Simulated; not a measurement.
# Dielectric response of Li2Se (111) films, part 4 of 4

How well do thin antifluorite Li2Se (111) films screen a perpendicular field?

Plane-wave DFT, PBE, built-in PAW (the session's first sound run).

So far. Step 20 (Relaxing in the field, 15 atoms, units 5, field 0.05 …): The dipole is 0.0700 e·Å, and the gap on the mesh 3.164 eV. Step 21 (Field on, atoms free, 15 atoms, units 5, field -0.05 …): The dipole is -0.0700 e·Å, and the gap on the mesh 3.164 eV.

### Step 22. Response with the atoms relaxed, 15 atoms, units 5

This step: plane-wave DFT, PBE, built-in PAW; response to a field along the normal, atoms relaxed.

Local field over the applied field, running mean. From the potentials at -0.05 and 0.05 V/Å; running mean over 3.464 Å, taken twice. Local field over applied field against z:

```tsv
z (Å)	local field over applied field
5.0	0.981
7.5	0.591
10.0	0.153
12.5	0.143
15.0	0.121
17.5	0.120
20.0	0.124
22.5	0.104
25.0	0.314
27.5	0.867
```

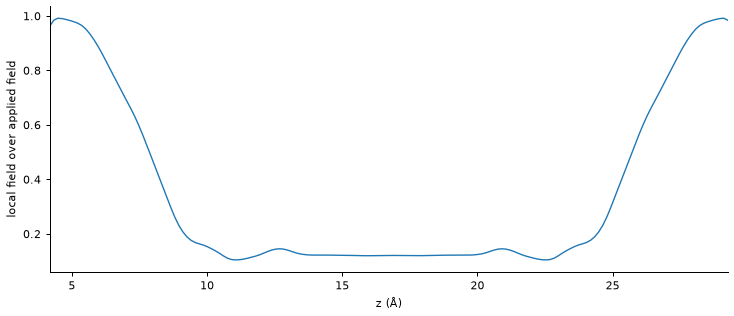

Local field over applied field against z.

The induced dipole is that of a conductor 16.25 Å thick.

### Step 23. Electronic ε from the series

This step: plane-wave DFT, PBE, built-in PAW; permittivity from the thickness series, atoms held.

Each added layer adds t(1 − 1/ε) to the dipole term, so the slope against thickness gives ε without a choice of where the film ends.

This step gave:

```
slope                : 0.7706
intercept of the fit : 2.208 Å
ε of the interior    : 4.359
```

Equivalent conductor thickness against distance between the outer atoms:

```tsv
distance between the outer atoms (Å)	equivalent conductor thickness (Å)
4.81	5.91
8.28	8.59
15.22	13.9
```

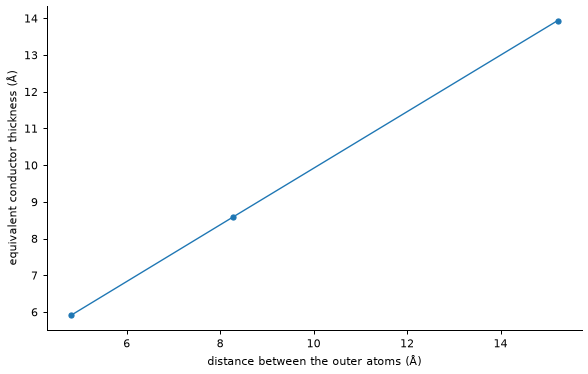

Equivalent conductor thickness, plotted against distance between the outer atoms.

By hand, from the thinnest and the thickest film: slope = (13.936 − 5.911) / (15.222 − 4.809) = 0.771, so ε = 1/(1 − 0.771) = 4.36.

### Step 24. Static ε from the series

This step: plane-wave DFT, PBE, built-in PAW; permittivity from the thickness series, atoms relaxed.

The same fit for the relaxed films. The nearer its slope lies to 1, the more ε hangs on small errors.

This step gave:

```
slope                : 0.8788
intercept of the fit : 2.879 Å
ε of the interior    : 8.253
```

The equivalent conductor thickness by distance between the outer atoms:

```tsv
distance between the outer atoms (Å)	equivalent conductor thickness (Å)
4.81	7.10
8.28	10.2
15.22	16.3
```

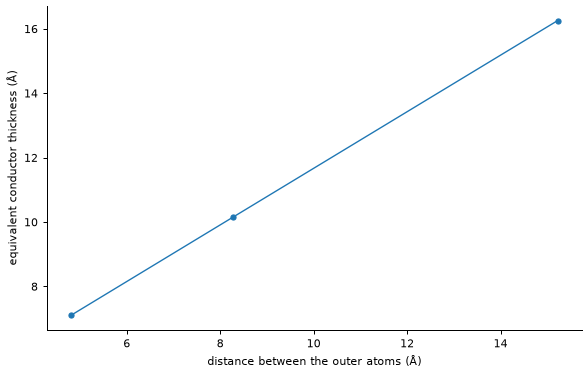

Equivalent conductor thickness, plotted against distance between the outer atoms.

By hand, from the thinnest and the thickest film: slope = (16.255 − 7.103) / (15.221 − 4.808) = 0.879, so ε = 1/(1 − 0.879) = 8.26. One nm of such a film has the capacitance of 3.9/8.26 = 0.47 nm of SiO₂ (its equivalent oxide thickness).

### Step 25. The bulk crystal

This step: plane-wave DFT, PBE, built-in PAW.

System of this step: antifluorite Li2Se. The structure is cubic, space group Fm-3m (No. 225). The conventional cell has a = 6.000 Å, b = 6.000 Å, c = 6.000 Å, α = 90.00°, β = 90.00°, γ = 90.00°. Nearest to Se lie 8 Li at 2.60 Å. Li has 4 Se at 2.60 Å nearest. Farther neighbours and most contacts between anions are not listed.

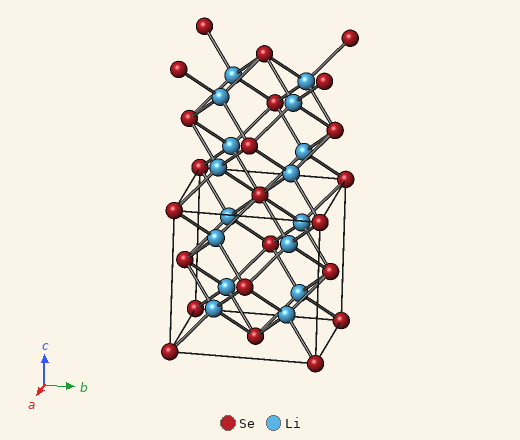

The cell of this step (selenium red, lithium blue). 1×1×2 conventional cells are drawn. Some periodic images of atoms are drawn too.

Band edges are better read in the bulk than in a thin slab, where confinement and surface states shift them. The bulk run gives them against its mean potential.

input.yaml reads:

```yaml
crystal:
  lattice:
    - [0.0, 3.0, 3.0]
    - [3.0, 0.0, 3.0]
    - [3.0, 3.0, 0.0]
  atoms:
    - { symbol: Se, position: [0.0, 0.0, 0.0] }
    - { symbol: Li, position: [0.25, 0.25, 0.25] }
    - { symbol: Li, position: [0.75, 0.75, 0.75] }
kpoints:
  mp_grid: { grid: [8, 8, 8] }
  band_path: { path: [VBM, CBM], npoints: 1 }
hamiltonian:
  xc: pbe
scf:
  occupations: { method: fixed }
  convergence: { dr2_threshold: 1.0e-09 }
output:
  eigenvalues: true
checkpoint:
  write: bulk.run
  compress: false
  write_wavefunctions: false
```

Started as:

```sh
$ dft run input.yaml --threads 4 --pin off --max-ram 12288MiB --backend cpu --events-out ev --progress --plain --runs-dir out
```

Numbers of over 12 decimals in the logs are rounded to 6 here.

What it wrote:

```text
[...]
Crystal: 3 atoms, lattice volume = 54.000 Å³
Basis set: ecut = 420 eV, 1067 PW (Γ)
Bands: 15, of which v1, the nominal top of the filled ones, is band 11 counted from 1 (10 counted from 0)
Symmetry: 48 space group operations
[...]
k-points: 29 of 512
[...]
SCF iter   1: F=—  HF=-5882.266242 eV  |F-HF|=—  |Δ(HF+E_count)|=         —  Δρ=4.38e-4  dr2=9.95e-5  ethr=1.77e-3  ⟨swp⟩=3.9  Hψ=1805  notcnv=0  defer=20
[...]
SCF iter   8: F=-5882.266080 eV  HF=-5882.266080 eV  |F-HF|=4.02e-10  |Δ(HF+E_count)|=   4.46e-9  Δρ=6.48e-7  dr2=3.49e-10  ethr=4.55e-12  ⟨swp⟩=2.2  Hψ=1739  notcnv=0
SCF 1 converged in 8 iterations: F = -5882.266080 eV  dr2 = 3.49e-10
[...]
SCF converged after 8 iterations
Free energy (F): -5882.266080 eV
[...]
Internal energy: -5882.266080 eV  (E = F + TS)
E sigma→0 (E₀):  -5882.266080 eV
Fermi energy:    3.425768 eV
[...]
--- Band table (eV; the first three rows and the last of 29) ---
  k-point 0: bands = [... 7 lower, -7.9734, 3.4258, 3.4258, 3.4258, 6.8167, 9.0556, 9.0556, 9.0556]
  k-point 1: bands = [... 7 lower, -7.9248, 2.7731, 3.3336, 3.3336, 7.3075, 9.2847, 9.2847, 9.4193]
  k-point 2: bands = [... 7 lower, -7.8012, 1.6663, 3.1357, 3.1357, 7.9587, 9.5975, 9.5975, 10.3188]
  k-point 28: bands = [... 7 lower, -7.4911, 1.5227, 1.5227, 1.6704, 8.5844, 9.8194, 11.4701, 11.4701]
```

It took 1.1 s on 4 threads of Arm Neoverse V1, shared host; peak memory 0.31 GiB.

Numbers from this step:

| Property | Result |
| --- | --- |
| gap on the k-mesh | 2.979 eV |
| gap along the path | 2.979 eV |
| smallest direct gap along the path | 3.391 eV |
| gap, the smaller of path and mesh | 2.979 eV |

The gap is 2.98 eV.

### Step 26. Band edges against the vacuum, levels PBE

This step: plane-wave DFT, PBE, built-in PAW; band edges against the vacuum, bulk levels by PBE.

System of this step: Li2Se (111), 5 units. The cell holds 15 atoms: 10 Li and 5 Se. Cell: a = 4.243 Å, b = 4.243 Å, c = 33.588 Å, α = 90.0°, β = 90.0°, γ = 120.0°. It derives from Li2Se (antifluorite Li2Se). Vacuum lies along c.

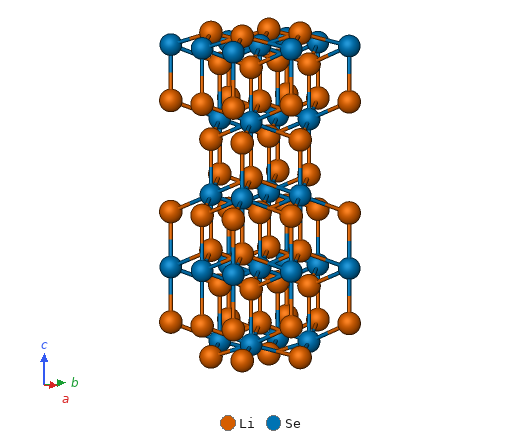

The cell of this step (lithium orange, selenium blue). 2×2×1 cells are drawn. Some periodic images of atoms are drawn too.

The averaged potential in the middle of the thickest slab ties the bulk's levels to the vacuum level.

align.yaml reads:

```yaml
surface:
  bulk: { run: bulk.run }
  slab: { run: rel5.run, axis: 3 }
  face: plus
  period: 3.4641
```

Started as:

```sh
$ dft align-bands align.yaml -- --threads 4 --pin off
```

What it wrote:

```text
plus face
ionisation energy 4.526 eV
electron affinity 1.547 eV
  bulk: levels by pbe on the potential of pbe; from 15.06 to 18.53 Å its average varies by 0.0097 eV and climbs by -0.0000; the bulk's density to 0.14 %; the bulk's run parts from the cell's at basis.xc_grid
  vacuum: slopes by 0.0000 eV/Å; line-up 4.6934 eV
  the slab's own level stands -0.053 eV from the bulk's
  of the slab's run: its band edges are its mesh's, and a band can turn off it. A run with kpoints.band_path: { path: [VBM, CBM], npoints: 1 } finds the zone's
```

The job ended after 0.06 s (4 threads).

Numbers from this step:

* ionisation energy: 4.526 eV
* electron affinity: 1.547 eV
* slab level shift: -0.05275 eV

Check by hand: ionisation energy less affinity, 4.53 − (1.55) = 2.98 eV, is the bulk gap at this level.

The program warns that the averaged potential varies by 0.01 eV in the slab's middle, which these edges carry as an error.

### Step 27. The bulk with HSE06

This step: plane-wave DFT, HSE06, built-in PAW.

System of this step: antifluorite Li2Se. The structure is cubic, space group Fm-3m (No. 225). Conventional cell: a = 6.000 Å, b = 6.000 Å, c = 6.000 Å, α = 90.00°, β = 90.00°, γ = 90.00°. Se has 8 Li at 2.60 Å nearest. Li has 4 Se at 2.60 Å nearest. Farther neighbours and most contacts between anions are not listed.

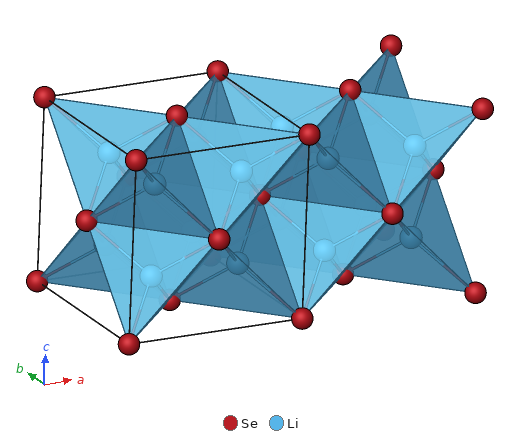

The cell of this step (selenium red, lithium blue). 2×1×1 conventional cells are drawn. Some periodic images of atoms are drawn too.

A hybrid functional removes part of the gap error, and is affordable in the small bulk cell.

input.yaml, the sections that differ from step 25:

```yaml
kpoints:
  mp_grid: { grid: [6, 6, 6] }
hamiltonian:
  xc: hse06
scf:
  occupations: { method: fixed }
  convergence: { dr2_threshold: 1.0e-08 }
checkpoint:
  write: bulk-hse.run
  compress: false
  write_wavefunctions: false
# crystal, output: as in step 25
```

Started as:

```sh
$ dft run input.yaml --threads 4 --pin off --max-ram 12288MiB --backend cpu --events-out ev --progress --plain --runs-dir out
```

What it wrote:

```text
[...]
davidson cushion auto → on  (no smearing: the cushion is to keep the highest requested band from converging to the state above it; pin scf.eigensolver.cushion to override)
Crystal: 3 atoms, lattice volume = 54.000 Å³
Basis set: ecut = 420 eV, 1067 PW (Γ)
Bands: 15, of which v1, the nominal top of the filled ones, is band 11 counted from 1 (10 counted from 0)
Symmetry: 48 space group operations
[...]
k-points: 16 of 216
[...]
SCF iter   1: F=—  HF=-5882.265632 eV  |F-HF|=—  |Δ(HF+E_count)|=         —  Δρ=2.92e-4  dr2=4.99e-5  ethr=1.77e-3  ⟨swp⟩=2.4  Hψ=1657  notcnv=0
[...]
SCF iter   2: F=-5882.265617 eV  HF=-5882.265602 eV  |F-HF|=1.49e-5  |Δ(HF+E_count)|=   3.03e-5  Δρ=1.56e-4  dr2=8.22e-6  ethr=2.27e-7  ⟨swp⟩=5.4  Hψ=870  notcnv=0
SCF 1 stopped early in 2 iterations: F = -5882.265617 eV  dr2 = 8.22e-6
[...]
Exchange kernel: α = 0.2500, screened, ω = 0.2079 Å⁻¹, Wigner–Seitz truncation, v(0) = 1046.8119 eV·Å³, q-mesh 6×6×6, nearest image of the exchange supercell L = 25.46 Å, pair-density grid 15×15×15, without the augmentation charges, whose exchange is taken in its separable form by FFT convolution over the k-point mesh (sized by the pseudopotential files, 24×24×24 at the most), smooth part of the exact exchange by density-matrix convolution
Frozen-core exchange: fock
SCF iter   1: F=—  HF=-5884.135788 eV  |F-HF|=—  |Δ(HF+E_count)|=         —  Δρ=2.38e-3  dr2=2.62e-3  ethr=3.74e-7  ⟨swp⟩=6.9  Hψ=1221  notcnv=0
[...]
SCF iter   5: F=-5884.133780 eV  HF=-5884.133780 eV  |F-HF|=1.41e-7  |Δ(HF+E_count)|=   1.09e-5  Δρ=3.66e-5  dr2=1.74e-6  ethr=2.64e-9  ⟨swp⟩=3.0  Hψ=1265  notcnv=0
SCF 2 stopped early in 5 iterations: F = -5884.133780 eV  dr2 = 1.74e-6
hybrid outer 1: dexx = +3.277e-3 eV, tail = 4.59e-5 eV
[...]
Frozen-core exchange: fock
SCF iter   1: F=—  HF=-5884.133944 eV  |F-HF|=—  |Δ(HF+E_count)|=         —  Δρ=3.60e-5  dr2=3.41e-7  ethr=1.04e-6  ⟨swp⟩=2.1  Hψ=546  notcnv=0
[...]
SCF iter   3: F=-5884.133945 eV  HF=-5884.133945 eV  |F-HF|=4.46e-9  |Δ(HF+E_count)|=   1.55e-8  Δρ=6.52e-6  dr2=9.76e-9  ethr=1.80e-10  ⟨swp⟩=3.0  Hψ=608  notcnv=0
SCF 3 converged in 3 iterations: F = -5884.133945 eV  dr2 = 9.76e-9
hybrid outer 2: dexx = +5.599e-7 eV, tail = 3.56e-8 eV, Δε = 2.18e-3 eV (about 1.16e-4 eV left of the loop's levels)
hybrid SCF converged: 2 outer / 8 inner (+2 warm-up), last move |dexx| = 5.60e-7 eV, tail = 3.56e-8 eV
[...]
Free energy (F): -5884.133945 eV
Frozen-core exchange: fock
[...]
Internal energy: -5884.133945 eV  (E = F + TS)
E sigma→0 (E₀):  -5884.133945 eV
Fermi energy:    2.788195 eV
[...]
--- Band table (eV; the first three rows and the last of 16) ---
  k-point 0: bands = [... 7 lower, -9.6648, 2.7882, 2.7882, 2.7882, 7.1410, 9.4481, 9.4481, 9.4481]
  k-point 1: bands = [... 7 lower, -9.5666, 1.7072, 2.6252, 2.6252, 7.8944, 9.8287, 9.8287, 10.1071]
  k-point 2: bands = [... 7 lower, -9.3527, 0.2164, 2.3438, 2.3438, 8.6510, 9.9569, 9.9569, 11.3516]
  k-point 15: bands = [... 7 lower, -9.0985, 0.4807, 0.9557, 0.9914, 7.9386, 10.9044, 11.4988, 13.2666]
```

Elapsed: 6.8 s, on 4 threads; peak memory 1.6 GiB.

This step gave:

| Quantity | Value |
| --- | --- |
| gap on the k-mesh | 3.821 eV |

The gap is 3.82 eV.

### Step 28. Band edges against the vacuum, levels HSE06

This step: plane-wave DFT, PBE, built-in PAW; band edges against the vacuum, bulk levels by HSE06.

System of this step: Li2Se (111), 5 units. The cell holds 15 atoms: 10 Li and 5 Se. Cell: a = 4.243 Å, b = 4.243 Å, c = 33.588 Å, α = 90.0°, β = 90.0°, γ = 120.0°. It derives from Li2Se (antifluorite Li2Se). Vacuum lies along c.

The same line-up with the hybrid's levels.

align.yaml reads:

```yaml
surface:
  bulk: { run: bulk.run, levels_from: { run: bulk-hse.run } }
  slab: { run: rel5.run, axis: 3 }
  face: plus
  period: 3.4641
```

Started as:

```sh
$ dft align-bands align.yaml -- --threads 4 --pin off
```

What it wrote:

```text
plus face
ionisation energy 5.164 eV
electron affinity 1.343 eV
  bulk: levels by hse06 on the potential of pbe; from 15.06 to 18.53 Å its average varies by 0.0097 eV and climbs by -0.0000; the bulk's density to 0.14 %; the bulk's run parts from the cell's at basis.xc_grid, basis.xc_grid of the levels' run
  vacuum: slopes by 0.0000 eV/Å; line-up 4.6934 eV
  of the bulk's run: of the levels' run: its band edges are its mesh's, and a band can turn off it. A run with kpoints.band_path: { path: [VBM, CBM], npoints: 1 } finds the zone's
[...]
```

The job ended after 0.08 s (4 threads).

This step gave:

```yaml
ionisation_energy: 5.164 eV
electron_affinity: 1.343 eV
```

Check by hand: ionisation energy less affinity, 5.16 − (1.34) = 3.82 eV, is the bulk gap at this level.

The program warns that the averaged potential varies by 0.01 eV in the slab's middle, which these edges carry as an error.

### Step 29. The same run with other settings: hamiltonian.dispersion = "d3bj"

This step: plane-wave DFT, PBE, built-in PAW, but for the change named below.

System of this step: Li2Se (111), 2 units. The cell holds 6 atoms: 4 Li and 2 Se. Its edges and angles: a = 4.243 Å, b = 4.243 Å, c = 23.196 Å, α = 90.0°, β = 90.0°, γ = 120.0°. It derives from Li2Se (antifluorite Li2Se). Vacuum lies along c.

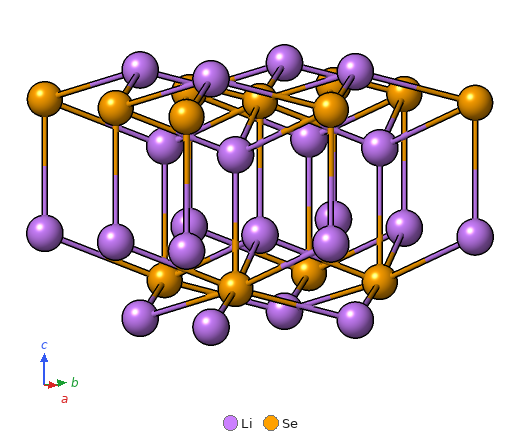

The cell of this step (lithium purple, selenium orange). 2×2×1 cells are drawn. Some periodic images of atoms are drawn too.

A run with a changed input: it repeats the earlier run at 0.05 V/Å, 2 units with hamiltonian.dispersion to d3bj.

input.yaml reads:

```yaml
crystal:
  lattice:
    - [4.2426406861, -2.9e-09, 0.0]
    - [-2.1213203406, 3.6742346148, 0.0]
    - [0.0, 0.0, 23.1961524227]
  atoms:
    - { symbol: Li, position: [0.6666666667, 0.3333333333, 0.3963459065] }
    - { symbol: Se, position: [0.3333333333, 0.6666666667, 0.4237395769] }
    - { symbol: Li, position: [0.0, 0.0, 0.4642777238] }
    - { symbol: Li, position: [0.3333333333, 0.6666666667, 0.5357222751] }
    - { symbol: Se, position: [0.0, 0.0, 0.5762604227] }
    - { symbol: Li, position: [0.6666666667, 0.3333333333, 0.6036540951] }
kpoints:
  mp_grid: { grid: [6, 6, 1] }
hamiltonian:
  xc: pbe
  dispersion: d3bj
scf:
  occupations: { method: fixed }
  convergence: { dr2_threshold: 1.0e-10 }
efield:
  axis: 3
  dipole_correction: true
  ramp_position: 0.97
  ramp_width: 0.06
  amplitude: 0.05
output:
  write_potential: true
  write_density: true
  volumetric_format: npy
```

Started as:

```sh
$ dft run input.yaml --threads 4 --pin off --max-ram 12288MiB --backend cpu --events-out ev --progress --plain --runs-dir out
```

What it wrote:

```text
[...]
Crystal: 6 atoms, lattice volume = 361.592 Å³
Basis set: ecut = 420 eV, 7043 PW (Γ)
Bands: 28, of which v1, the nominal top of the filled ones, is band 22 counted from 1 (21 counted from 0)
Symmetry: 6 space group operations
k-points: 7 of 36 (time reversal used)
[...]
SCF iter   1: F=—  HF=-11766.315423 eV  |F-HF|=—  |Δ(HF+E_count)|=         —  Δρ=1.63e-2  dr2=3.62e0  ethr=3.10e-3  p=0.032 e·Å  D=1.60e-2 V/Å  ΔV_dip=-0.37 eV  dr2_dipole=1.53e-4  V_vac-E_F(+/−)=9.62/8.93 eV  ⟨swp⟩=5.6  Hψ=805  notcnv=0  defer=26
[...]
SCF iter  12: F=-11765.089636 eV  HF=-11765.089636 eV  |F-HF|=6.55e-11  |Δ(HF+E_count)|=  5.58e-10  Δρ=6.15e-8  dr2=8.19e-12  ethr=1.00e-12  p=0.025 e·Å  D=1.27e-2 V/Å  ΔV_dip=-0.30 eV  dr2_dipole=3.05e-15  V_vac-E_F(+/−)=5.08/4.31 eV  ⟨swp⟩=15.3  Hψ=909  notcnv=0
SCF 1 converged in 12 iterations: F = -11765.089636 eV  dr2 = 8.19e-12
[...]
SCF converged after 12 iterations
[...]
Free energy (F): -11765.089636 eV
[...]
Internal energy: -11765.089636 eV  (E = F + TS)
E sigma→0 (E₀):  -11765.089636 eV
Fermi energy:    -2.304922 eV
Dipole field:    D = 0.012742 V/Å  (p = 0.025462 e·Å, saw-weighted, corrected)
Work function:   not extracted (applied field tilts the vacuum); planar V_es + V_field profile in the machine report
[...]
--- Band table (eV; the first three rows and the last of 7) ---
  k-point 0: bands = [... 18 lower, -2.5475, -2.5475, -2.3049, -2.3049, 0.9147, 1.6042, 2.2403, 2.6828, ... 2 higher]
  k-point 1: bands = [... 18 lower, -2.9826, -2.8192, -2.7226, -2.4865, 1.3783, 1.7918, 2.5763, 2.8879, ... 2 higher]
  k-point 2: bands = [... 18 lower, -3.5807, -3.2400, -2.8245, -2.6853, 1.6760, 2.2479, 2.5591, 3.2197, ... 2 higher]
  k-point 6: bands = [... 18 lower, -4.2139, -3.7273, -2.9819, -2.9481, 2.1851, 3.5041, 3.5313, 3.5387, ... 2 higher]
```

It took 2.7 s on 4 threads; peak memory 0.57 GiB; 9.9 s of CPU time.

This step gave:

| Item | Value |
| --- | --- |
| gap on the k-mesh | 3.220 eV |
| dipole along the normal | 0.02546 e·Å |

```tsv
quantity	this run	earlier run	difference
dipole along the normal (e·Å)	0.02546	0.02546	0
gap on the k-mesh (eV)	3.220	3.220	0
```

Nothing in the table moves by 0.01 in its unit (for the dipole 0.5 % and 5e-5 e·Å).

### Step 30. The same run with other settings

This step: plane-wave DFT, PBE, built-in PAW.

An input spoilt on purpose, to show how the run answers: it repeats the earlier run at 0.05 V/Å, 2 units with crystal.atoms[0].symbol from Li to Xx, and scf.max_iter set to 60.

Changes to input.yaml since step 29:

```diff
@@ -6,3 +6,3 @@
   atoms:
-    - { symbol: Li, position: [0.6666666667, 0.3333333333, 0.3963459065] }
+    - { symbol: Xx, position: [0.6666666667, 0.3333333333, 0.3963459065] }
     - { symbol: Se, position: [0.3333333333, 0.6666666667, 0.4237395769] }
@@ -16,3 +16,2 @@
   xc: pbe
-  dispersion: d3bj
 scf:
@@ -20,2 +19,3 @@
   convergence: { dr2_threshold: 1.0e-10 }
+  max_iter: 60
 efield:
```

What it wrote:

```text
Error: YAML parse error: error: line 7 column 17: `Xx` is not an element symbol (H … Og, case-exact)
 --> <input>:7:17
  |
5 |     - [0.0, 0.0, 23.1961524227]
6 |   atoms:
7 |     - { symbol: Xx, position: [0.6666666667, 0.3333333333, 0.3963459065] }
  |                 ^ `Xx` is not an element symbol (H … Og, case-exact)
8 |     - { symbol: Se, position: [0.3333333333, 0.6666666667, 0.4237395769] }
9 |     - { symbol: Li, position: [0.0, 0.0, 0.4642777238] }
  |
```

Run time: 0.02 s. Hardware: 4 threads; peak memory 0.02 GiB.

The input was rejected at the start.

The program's message: “Error: YAML parse error: error: line 7 column 17: `Xx` is not an element symbol (H … Og, case-exact)”

The fault put into the input: an unknown element.

### Step 31. Summary of results

| Item | Value |
| --- | --- |
| electronic ε from the thickness series | 4.36 |
| static ε from the thickness series | 8.25 |
| local electronic ε, middle of 5 units | 4.35 |
| ionisation energy, levels by PBE | 4.53 eV |
| electron affinity, levels by PBE | 1.55 eV |
| ionisation energy, levels by HSE06 | 5.16 eV |
| electron affinity, levels by HSE06 | 1.34 eV |

**Reading.** The films give an electronic ε of 4.36 and a static ε of 8.25. The slope of the series and the field inside the thickest film give 4.36 and 4.35, in agreement. Ions raise ε from 4.36 to 8.25. HSE06 levels deepen the valence edge by 0.64 eV on the same PBE surface dipole. The alignment warns that the averaged potential still varies by 0.01 eV in the slab's middle, which the band edges carry as an error. The in-plane lattice constants are held at typed bulk values. Semilocal functionals tend to overestimate the electronic ε a little.

[Logs are printed without paths, hosts, clocks, repeated set-up lines and the standing remarks that a program may print on its own settings, such as how far it seeks lower states.]

[Hosts, paths, dates, database ids (printed as entryN), source tags and the programs' standing remarks are cut or masked in the printed files.]

[Maps of the electrostatic potential energy from the program leave out the sawtooth potential of an applied field or a dipole correction, so their vacuum need not be flat; planar profiles and work functions include it.]
